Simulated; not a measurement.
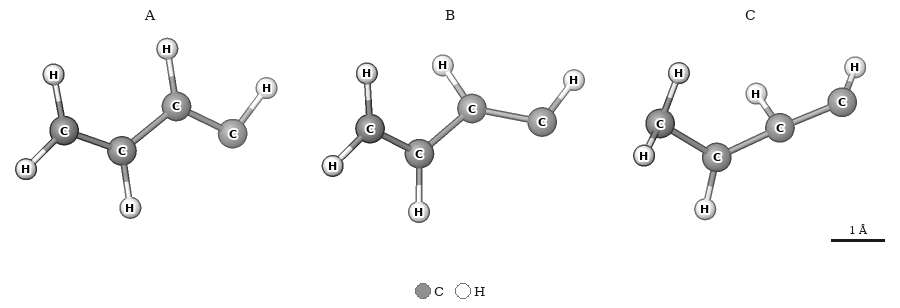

3 geometries from one relaxation of C4H5 (charge −1), in shuffled order. The picture is a ball-and-stick view, seen at a tilt.



All numbers below come from RKS PBE-D4/def2-SVPD. (force threshold 0.03 eV/Å; at most 250 steps)

Question: Order the frames from highest to lowest energy.

Answer: C, B, A. They are steps 0, 6, 14, at +74.5 kcal/mol, +9.72 kcal/mol relative to the last. An H atom moves most after the best rigid fit: 1.17 Å. By element the largest moves are H 1.17 Å, C 0.97 Å. Among the contacts that change: C–C 1.502 → 1.365 Å, C–C 1.343 → 1.455 Å, C–C 1.279 → 1.378 Å, C–H 1.060 → 1.127 Å. Among the angles between lasting bonds that change: C–C–C 173.7° → 122.5°, C–C–H 96.4° → 125.0°, C–C–H 89.5° → 112.5°. After 14 geometry steps the energy has fallen by 74.5 kcal/mol. Largest force component: 4.2 eV/Å at the start, 0.019 eV/Å at the end. The run took 13 s on 2 threads of Intel Xeon 6975P-C (shared host).
